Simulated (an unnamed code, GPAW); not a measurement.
# Ta2CS2 MXene bilayer, AB: converging a work function, part 2 of 3

How do cutoff, mesh, smearing and the dipole layer change the work function of Ta2CS2 MXene bilayer, AB?

GPAW 26.7.0 and the unnamed code; unnamed-code plane waves; layer without images along its normal, relaxation of atoms and in-plane cell, with D3(BJ) dispersion; PAW set soft_1 (the session's first sound run).

So far. Step 2 (Relaxation): The relaxation lowered the energy of the cell by 1.02 eV.

**3. The slab's potential**

With the geometry fixed, the planar mean of the potential gives the vacuum level on each side.

This step: GPAW, PAW setups; slab in vacuum (GPAW 26.7.0).

The cell differs from the one that the last finished run ended in (c 54.266 → 32.555 Å).

run.py reads:

```python
import json
import numpy as np
from ase import Atoms
from gpaw import GPAW, PW

slab = Atoms(
    ['S', 'Ta', 'C', 'Ta', 'S', 'S', 'Ta', 'C', 'Ta', 'S'],
    positions=[
        [-0.00000, 1.88057, 9.00000],
        [1.62862, 0.94029, 10.62720],
        [0.00000, 0.00000, 11.81020],
        [-0.00000, 1.88057, 12.99690],
        [1.62862, 0.94029, 14.61860],
        [1.62862, 0.94029, 17.93660],
        [0.00000, 0.00000, 19.55830],
        [-0.00000, 1.88057, 20.74501],
        [1.62862, 0.94029, 21.92800],
        [-0.00000, 0.00000, 23.55521]],
    cell=[[3.25724, 0.0, 0.0], [-1.62862, 2.82086, -0.0], [0.0, -0.0, 32.5552]],
    pbc=[True, True, False])

slab.calc = GPAW(mode=PW(500), xc='PBE', kpts={'size': (12, 12, 1), 'gamma': True},
                 occupations={'name': 'fermi-dirac', 'width': 0.05}, nbands='160%',
                 convergence={'density': 1e-05}, maxiter=200,
                 poissonsolver={'dipolelayer': 'xy'},
                 symmetry={'tolerance': 1e-3}, txt='slab.txt')
result = {}
energy = slab.get_potential_energy()
fermi = slab.calc.get_fermi_level()
v = slab.calc.get_electrostatic_potential().mean((0, 1)) - fermi
n = slab.calc.get_pseudo_density().mean((0, 1))
L = slab.cell[2, 2]
z = np.arange(len(v)) * L / len(v)
low, high = slab.positions[:, 2].min(), slab.positions[:, 2].max()
below, above = np.interp([low - 6.8, high + 6.8], z, v)
slopes = [np.interp(x, z, np.gradient(v, z)) for x in (low - 6.8, high + 6.8)]
eps = np.array([[slab.calc.get_eigenvalues(k, s) for k in range(len(slab.calc.get_ibz_k_points()))]
                for s in range(slab.calc.get_number_of_spins())]) - fermi
top, bottom = eps[eps < 0].max(), eps[eps > 0].min()
dipole = slab.get_dipole_moment()[2]
print(f'energy {energy:.4f} eV, Fermi level {fermi:.4f} eV, dipole {dipole:.5f} e A')
print(f'potential 6.8 A off the faces, from the Fermi level: lower {below:.4f} eV, upper {above:.4f} eV')
print(f'slope of the potential there: lower {slopes[0]:.5f}, upper {slopes[1]:.5f} eV/A')
print(f'nearest levels on the mesh: {top:.4f} and {bottom:.4f} eV')
print('magnetic moment', round(slab.get_magnetic_moment(), 3))
result.update(energy=energy, fermi=fermi, dipole=dipole, below=below, above=above, slopes=slopes, edges=[top, bottom],
              z=z.tolist(), v=v.tolist(), n=n.tolist(), positions=slab.positions.tolist(),
              forces=slab.get_forces(apply_constraint=False).tolist(), moments=slab.get_magnetic_moments().tolist())
json.dump(result, open('result.json', 'w'))
```

On the command line:

```bash
OMP_NUM_THREADS=1 OPENBLAS_NUM_THREADS=1 python run.py
```

What it wrote:

```text
energy -83.6025 eV, Fermi level 2.5187 eV, dipole -0.00003 e A
potential 6.8 A off the faces, from the Fermi level: lower 5.3629 eV, upper 5.3615 eV
slope of the potential there: lower -0.00002, upper 0.00002 eV/A
nearest levels on the mesh: -0.0655 and 0.0101 eV
magnetic moment 0.0
```

This step gave:

- dipole along the normal: -3.33e-5 e·Å
- levels nearest the Fermi level on the mesh: -0.06547, 0.01009 eV from the Fermi level
- upper work function: 5.361 eV
- lower work function: 5.363 eV

The electrostatic potential energy of an electron (without an applied field's), less the Fermi level, planar mean oscillates, so the rows of the table below give means over windows of 2.5 Å about each position, cut where the curve ends. Its maxima inside the range that stand out by 2 % of the span (Å: eV): 9.7: -5.75, 11.4: -9.52, 12.1: -9.79, 13.9: -6.05, 16.3: 4.78, 18.6: -5.88, 20.3: -9.46, 21.1: -9.52, 22.9: -5.75. Its minima: 9.0: -17.9, 10.7: -22.4, 11.8: -12.6, 13.0: -22.4, 14.6: -17.9, 17.9: -17.9, 19.6: -22.4, 20.7: -12.6, 21.9: -22.4, 23.5: -17.9.

Electrostatic potential energy of an electron (without an applied field's), less the Fermi level, planar mean against z; means over each step:

```csv
z (Å),"electrostatic potential energy of an electron (without an applied field's), less the Fermi level, planar mean (eV)"
0.0,5.36
2.5,5.36
5.0,5.36
7.5,2.78
10.0,-14.1
12.5,-13.8
15.0,-4.79
17.5,-4.54
20.0,-13.7
22.5,-14.0
25.0,2.38
27.5,5.36
30.0,5.36
```

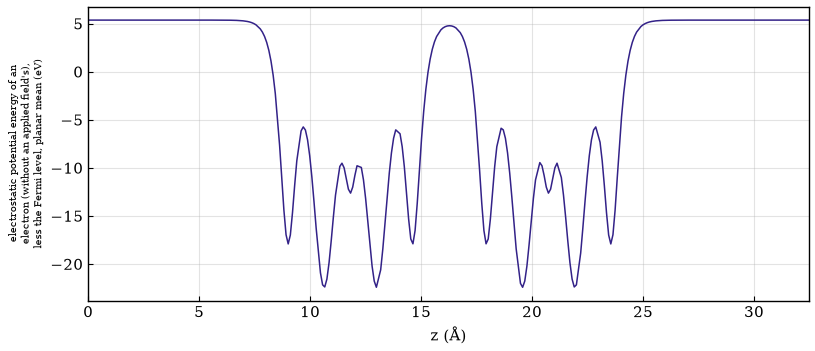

Electrostatic potential energy of an electron (without an applied field's), less the Fermi level, planar mean against z.

The pseudo valence density, planar mean oscillates, so the rows of the table below give means over windows of 2.33 Å about each position, cut where the curve ends. Its maxima inside the range that stand out by 2 % of the span (Å: e/Å³): 9.3: 0.481, 10.7: 1.28, 13.0: 1.28, 14.3: 0.479, 18.2: 0.479, 19.6: 1.28, 21.9: 1.28, 23.3: 0.481. Its minima: 9.7: 0.446, 11.8: 0.568, 14.0: 0.450, 16.3: 0.0277, 18.6: 0.450, 20.7: 0.568, 22.9: 0.446.

Table of pseudo valence density, planar mean by z; means over each step:

```csv
z (Å),"pseudo valence density, planar mean (e/Å³)"
3.50,0
5.83,6.3e-4
8.16,0.205
10.48,0.736
12.82,0.750
15.14,0.271
17.48,0.282
19.80,0.753
22.13,0.733
24.46,0.192
26.80,5.2e-4
29.12,0
```

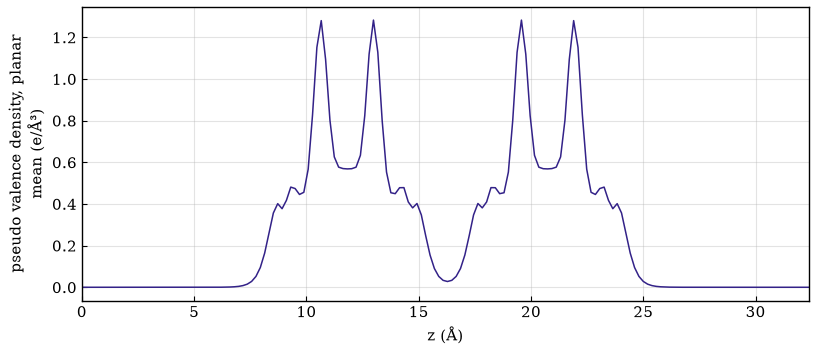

Pseudo valence density, planar mean, plotted against z.

Force by atom:

```
atom  x (eV/Å)  y (eV/Å)  z (eV/Å)   size
  S1     0.000     0.000    -0.183  0.183
 Ta2     0.000     0.000    -0.102  0.102
  C3     0.000     0.000    -0.007  0.007
 Ta4     0.000     0.000     0.022  0.022
  S5     0.000     0.000     0.074  0.074
  S6     0.000     0.000    -0.075  0.075
 Ta7     0.000     0.000    -0.021  0.021
  C8     0.000     0.000     0.007  0.007
 Ta9     0.000     0.000     0.101  0.101
 S10     0.000     0.000     0.182  0.182
```

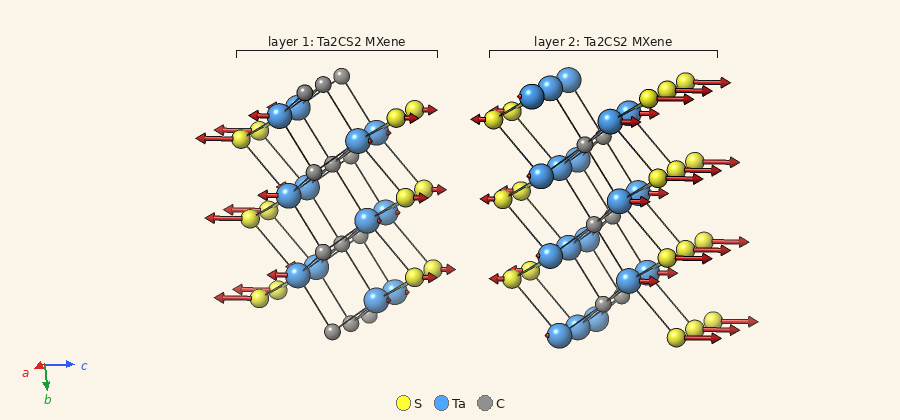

Force as arrows, the longest 0.183 eV/Å. Bonds to atoms that aren't drawn are left out. 2×3×1 cells are drawn. Some periodic images of atoms are drawn too.

The potential is flat to 1.6e-5 eV/Å where it is read, so the vacuum is wide enough. The geometry is the other program's minimum (found with a dispersion term); here the largest force on a free atom is 0.18 eV/Å.

**4. Cutoff 200**

The cutoff limits how sharply the smooth valence waves can vary, which tells mostly near the atoms.

Changes to run.py since step 3:

```diff
@@ -21,3 +21,3 @@
 
-slab.calc = GPAW(mode=PW(500), xc='PBE', kpts={'size': (12, 12, 1), 'gamma': True},
+slab.calc = GPAW(mode=PW(200), xc='PBE', kpts={'size': (12, 12, 1), 'gamma': True},
                  occupations={'name': 'fermi-dirac', 'width': 0.05}, nbands='160%',
```

What it wrote:

```text
energy -75.8969 eV, Fermi level 2.5720 eV, dipole -0.00013 e A
potential 6.8 A off the faces, from the Fermi level: lower 5.3601 eV, upper 5.3606 eV
slope of the potential there: lower -0.00135, upper 0.00135 eV/A
nearest levels on the mesh: -0.0421 and 0.0091 eV
magnetic moment 0.0
```

The run finished. A setting was moved off its sound value on purpose, so it serves as a test and not as the result.

The fault put into the input: a cutoff under that of the base run: the energy of the cell lies 7.7 eV from the base value (ecut = 200).

Side by side:

```
                quantity  this run  sound run  difference
upper work function (eV)    5.3606     5.3615     -9.0e-4
lower work function (eV)    5.3601     5.3629    -0.00273
```

**5. Cutoff 300**

The cutoff limits how sharply the smooth valence waves can vary, which tells mostly near the atoms.

Changes to run.py since step 4:

```diff
@@ -21,3 +21,3 @@
 
-slab.calc = GPAW(mode=PW(200), xc='PBE', kpts={'size': (12, 12, 1), 'gamma': True},
+slab.calc = GPAW(mode=PW(300), xc='PBE', kpts={'size': (12, 12, 1), 'gamma': True},
                  occupations={'name': 'fermi-dirac', 'width': 0.05}, nbands='160%',
```

What it wrote:

```text
energy -82.0328 eV, Fermi level 2.5306 eV, dipole -0.00010 e A
potential 6.8 A off the faces, from the Fermi level: lower 5.3602 eV, upper 5.3602 eV
slope of the potential there: lower -0.00043, upper 0.00043 eV/A
nearest levels on the mesh: -0.0625 and 0.0079 eV
magnetic moment 0.0
```

The run finished. A setting was moved off its sound value on purpose, so it serves as a test and not as the result.

The fault put into the input: a cutoff under that of the base run: the energy of the cell lies 1.6 eV from the base value (ecut = 300).

Side by side:

| quantity | this run | sound run | difference |
| --- | --- | --- | --- |
| upper work function (eV) | 5.3602 | 5.3615 | -0.00130 |
| lower work function (eV) | 5.3602 | 5.3629 | -0.00265 |

**6. Cutoff 700: ecut = 700**

The cutoff limits how sharply the smooth valence waves can vary, which tells mostly near the atoms.

Changes to run.py since step 5:

```diff
@@ -21,3 +21,3 @@
 
-slab.calc = GPAW(mode=PW(300), xc='PBE', kpts={'size': (12, 12, 1), 'gamma': True},
+slab.calc = GPAW(mode=PW(700), xc='PBE', kpts={'size': (12, 12, 1), 'gamma': True},
                  occupations={'name': 'fermi-dirac', 'width': 0.05}, nbands='160%',
```

What it wrote:

```text
energy -83.6493 eV, Fermi level 2.5194 eV, dipole -0.00012 e A
potential 6.8 A off the faces, from the Fermi level: lower 5.3609 eV, upper 5.3612 eV
slope of the potential there: lower 0.00004, upper -0.00004 eV/A
nearest levels on the mesh: -0.0655 and 0.0101 eV
magnetic moment 0.0
```

Numbers from this step:

- dipole along the normal: -1.19e-4 e·Å
- levels nearest the Fermi level on the mesh: -0.06550, 0.01015 eV from the Fermi level
- lower work function: 5.361 eV

The electrostatic potential energy of an electron (without an applied field's), less the Fermi level, planar mean oscillates, so the rows of the table below give means over windows of 2.5 Å about each position, cut where the curve ends. Its maxima inside the range that stand out by 2 % of the span (Å: eV): 9.7: -5.75, 11.4: -9.55, 12.1: -9.68, 13.9: -5.86, 16.3: 4.78, 18.6: -6.07, 20.3: -9.46, 21.2: -9.55, 22.8: -5.95. Its minima: 9.0: -17.9, 10.7: -22.4, 11.8: -12.6, 13.0: -22.4, 14.6: -17.8, 17.9: -17.8, 19.5: -22.4, 20.8: -12.6, 22.0: -22.3, 23.6: -17.6.

The electrostatic potential energy of an electron (without an applied field's), less the Fermi level, planar mean by z; means over each step:

| z (Å) | electrostatic potential energy of an electron (without an applied field's), less the Fermi level, planar mean (eV) |
| --- | --- |
| 0.0 | 5.36 |
| 2.5 | 5.36 |
| 5.0 | 5.36 |
| 7.5 | 2.79 |
| 10.0 | -14.1 |
| 12.5 | -13.8 |
| 15.0 | -4.78 |
| 17.5 | -4.52 |
| 20.0 | -13.7 |
| 22.5 | -14.0 |
| 25.0 | 2.39 |
| 27.5 | 5.36 |
| 30.0 | 5.36 |

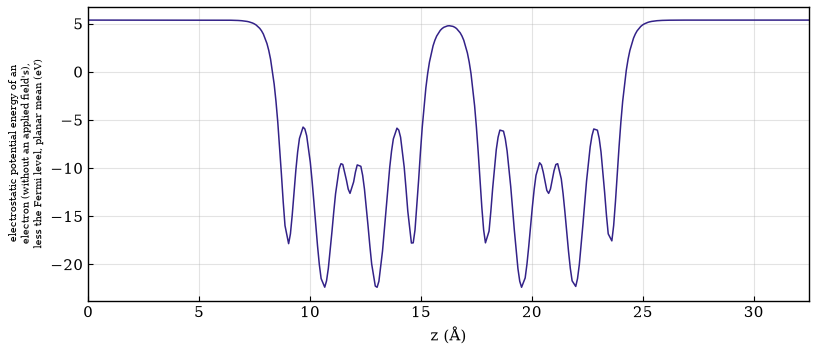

Electrostatic potential energy of an electron (without an applied field's), less the Fermi level, planar mean, plotted against z.

The pseudo valence density, planar mean oscillates, so the rows of the table below give means over windows of 2.44 Å about each position, cut where the curve ends. Its maxima inside the range that stand out by 2 % of the span (Å: e/Å³): 9.4: 0.481, 10.6: 1.27, 13.0: 1.28, 14.3: 0.481, 18.2: 0.481, 19.5: 1.28, 22.0: 1.27, 23.1: 0.481. Its minima: 9.8: 0.442, 11.9: 0.569, 13.8: 0.444, 16.3: 0.0277, 18.7: 0.444, 20.7: 0.569, 22.8: 0.442.

Table of pseudo valence density, planar mean by z; means over each step:

| z (Å) | pseudo valence density, planar mean (e/Å³) |
| --- | --- |
| 3.66 | 0 |
| 6.10 | 0.00170 |
| 8.54 | 0.278 |
| 10.98 | 0.748 |
| 13.42 | 0.710 |
| 15.86 | 0.159 |
| 18.30 | 0.516 |
| 20.74 | 0.793 |
| 23.18 | 0.518 |
| 25.62 | 0.0242 |
| 28.06 | 1.1e-5 |

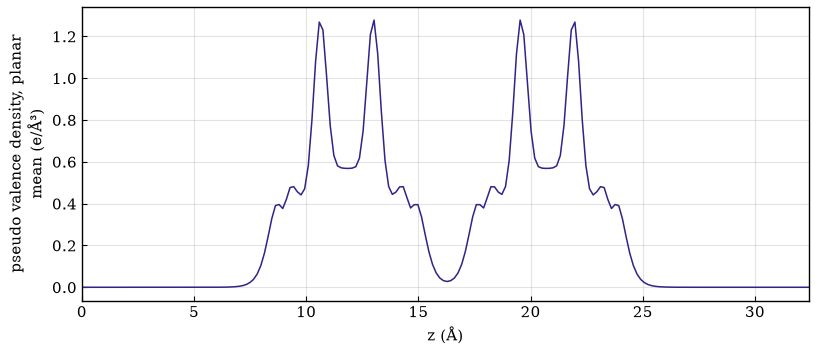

Pseudo valence density, planar mean, plotted against z.

Force by atom:

```
atom  x (eV/Å)  y (eV/Å)  z (eV/Å)   size
  S1     0.000     0.000    -0.184  0.184
 Ta2     0.000     0.000    -0.100  0.100
  C3     0.000     0.000    -0.008  0.008
 Ta4     0.000     0.000     0.021  0.021
  S5     0.000     0.000     0.075  0.075
  S6     0.000     0.000    -0.075  0.075
 Ta7     0.000     0.000    -0.021  0.021
  C8     0.000     0.000     0.008  0.008
 Ta9     0.000     0.000     0.101  0.101
 S10     0.000     0.000     0.184  0.184
```

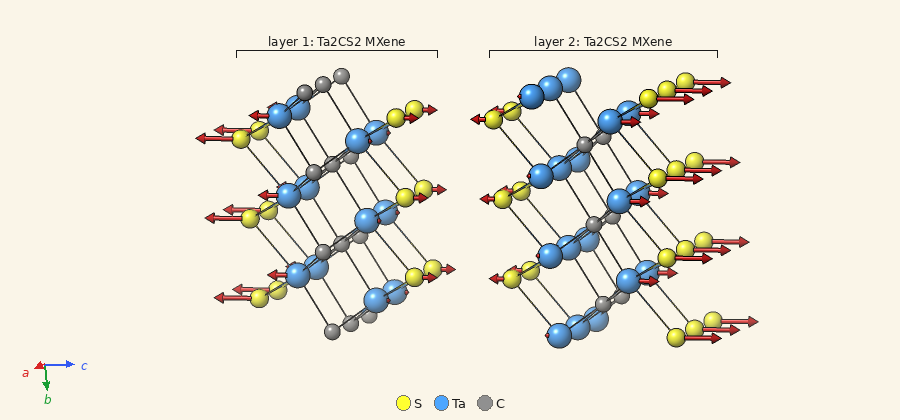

Force as arrows, the longest 0.184 eV/Å. Bonds to atoms that aren't drawn are left out. 2×3×1 cells are drawn. Some periodic images of atoms are drawn too.

The upper face's work function is 5.361 eV, against 5.361 eV in the first plane-wave PBE run at this geometry.

**7. K mesh 4×4**

The mesh in the plane samples the bands: a metal's Fermi level needs it dense, and band edges must lie on it.

Changes to run.py since step 6:

```diff
@@ -21,3 +21,3 @@
 
-slab.calc = GPAW(mode=PW(700), xc='PBE', kpts={'size': (12, 12, 1), 'gamma': True},
+slab.calc = GPAW(mode=PW(500), xc='PBE', kpts={'size': (4, 4, 1), 'gamma': True},
                  occupations={'name': 'fermi-dirac', 'width': 0.05}, nbands='160%',
```

What it wrote:

```text
energy -83.2058 eV, Fermi level 2.6431 eV, dipole -0.00017 e A
potential 6.8 A off the faces, from the Fermi level: lower 5.2375 eV, upper 5.2389 eV
slope of the potential there: lower -0.00002, upper 0.00002 eV/A
nearest levels on the mesh: -0.0721 and 0.0650 eV
magnetic moment 0.0
```

The run finished with changed settings (kpts = [4, 4]); it serves as a test.

The two runs compared:

```
                quantity  this run  sound run  difference
upper work function (eV)    5.2389     5.3615      -0.123
lower work function (eV)    5.2375     5.3629      -0.125
```

The two runs differ clearly in the lower work function: 5.24 eV against 5.36 eV.

**8. K mesh 7×7**

The mesh in the plane samples the bands: a metal's Fermi level needs it dense, and band edges must lie on it.

Changes to run.py since step 7:

```diff
@@ -21,3 +21,3 @@
 
-slab.calc = GPAW(mode=PW(500), xc='PBE', kpts={'size': (4, 4, 1), 'gamma': True},
+slab.calc = GPAW(mode=PW(500), xc='PBE', kpts={'size': (7, 7, 1), 'gamma': True},
                  occupations={'name': 'fermi-dirac', 'width': 0.05}, nbands='160%',
```

What it wrote:

```text
energy -83.6863 eV, Fermi level 2.3383 eV, dipole -0.00010 e A
potential 6.8 A off the faces, from the Fermi level: lower 5.5460 eV, upper 5.5460 eV
slope of the potential there: lower -0.00001, upper 0.00002 eV/A
nearest levels on the mesh: -0.0405 and 0.2235 eV
magnetic moment 0.0
```

The run finished with changed settings (kpts = [7, 7]); it serves as a test.

The two runs compared:

| quantity | this run | sound run | difference |
| --- | --- | --- | --- |
| upper work function (eV) | 5.5460 | 5.3615 | 0.185 |
| lower work function (eV) | 5.5460 | 5.3629 | 0.183 |

One result that differs is the upper work function, 5.55 eV against 5.36 eV.

**9. K mesh 18×18: kpts = [18, 18]**

The mesh in the plane samples the bands: a metal's Fermi level needs it dense, and band edges must lie on it.

Changes to run.py since step 8:

```diff
@@ -21,3 +21,3 @@
 
-slab.calc = GPAW(mode=PW(500), xc='PBE', kpts={'size': (7, 7, 1), 'gamma': True},
+slab.calc = GPAW(mode=PW(500), xc='PBE', kpts={'size': (18, 18, 1), 'gamma': True},
                  occupations={'name': 'fermi-dirac', 'width': 0.05}, nbands='160%',
```

What it wrote:

```text
energy -83.6208 eV, Fermi level 2.4870 eV, dipole -0.00010 e A
potential 6.8 A off the faces, from the Fermi level: lower 5.3975 eV, upper 5.3974 eV
slope of the potential there: lower -0.00001, upper 0.00001 eV/A
nearest levels on the mesh: -0.0215 and 0.0170 eV
magnetic moment 0.0
```

Numbers from this step:

- dipole along the normal: -9.86e-5 e·Å
- levels nearest the Fermi level on the mesh: -0.02152, 0.01700 eV from the Fermi level
- upper work function: 5.397 eV
- lower work function: 5.397 eV

The upper face's work function is 5.397 eV, against 5.361 eV in the first plane-wave PBE run at this geometry.

(Continued in part 3 of 3.)

[Logs are printed without paths, hosts, clocks, repeated set-up lines and the standing remarks that a program may print on its own settings, such as how far it seeks lower states.]

[Hosts, paths, dates, database ids (printed as entryN), source tags and the programs' standing remarks are cut or masked in the printed files.]
